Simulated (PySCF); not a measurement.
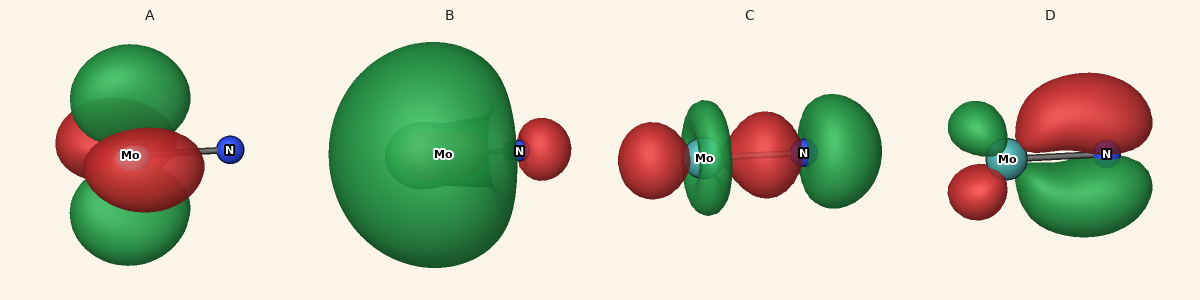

The picture shows: MoN (charge +1, triplet). Four frontier β-spin orbitals, each drawn at the value that holds 80 % of its norm (green and red are the two phases), in no order; of a degenerate pair one member is drawn.

⟨S²⟩ = 2.08, above the pure value of 2.00; core potentials replace the inner electrons of Mo.

Computed with PBE0/def2-TZVPPD, non-relativistic Hamiltonian with scalar-relativistic core potentials where named, at a bond length of 1.582 Å in PySCF 2.14.0.

Name the orbitals and rank them from lowest to highest energy.

Orbital D: π, occupied in this spin, −15.86 eV; bonding, with no node between the atoms.
Orbital C: σ, occupied in this spin, −15.42 eV; shared between the atoms (Mo 35 %, N 65 %).
Orbital B: σ, empty in this spin, −8.37 eV; mainly on Mo (100 %).
Orbital A: δ, empty in this spin, −8.21 eV; almost wholly on Mo.
